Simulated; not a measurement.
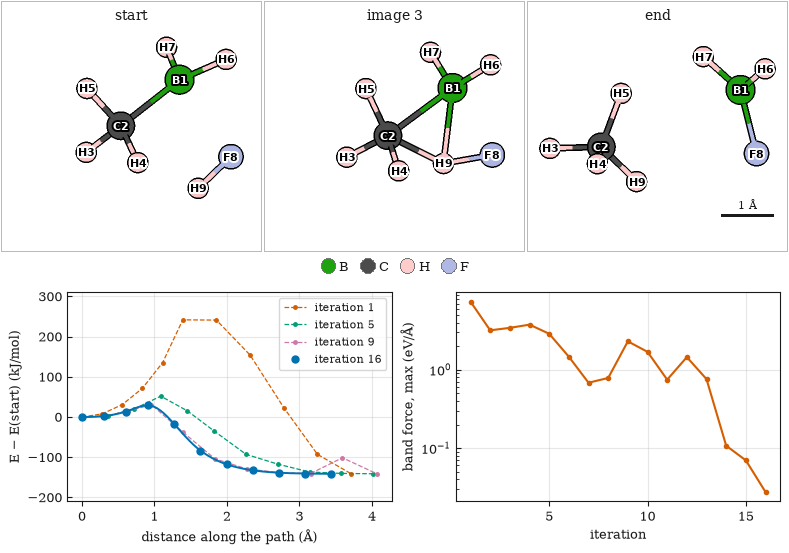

A search for the minimum-energy path of CH$_{6}$BF by the nudged elastic band. Images are numbered from 0 (start) to 10 (end). The plot follows the band through its iterations. The picture is a ball-and-stick view, seen at a tilt.

All numbers below come from RKS PBE/def2-SVP. Settings: 9 movable images; climbing image; force threshold 0.03 eV/Å; iteration limit 60; spring constant 20.0 eV/Å²; starting path through a guess of the saddle point.

Did the band converge, and can the barrier be trusted?

The run is converged, with reservations. The band converged in 16 iterations. The largest component of the band force went from 7.4 to 0.028 eV/Å. The climbing image converged on the top of the path. Its curvatures weren't checked. The first iteration put the highest image at 241.8 kJ/mol. The highest point, image 3, lies 29.0 kJ/mol above the start and 170.2 kJ/mol above the end; the end is at −141.2 kJ/mol relative to the start.

The PBE/def2-SVP path search behind this (9 atoms in its input) took 1.9 min on one thread of Intel Xeon 6975P-C (Granite Rapids), with a peak memory of 0.13 GiB. The host was shared, and the program was a development build.
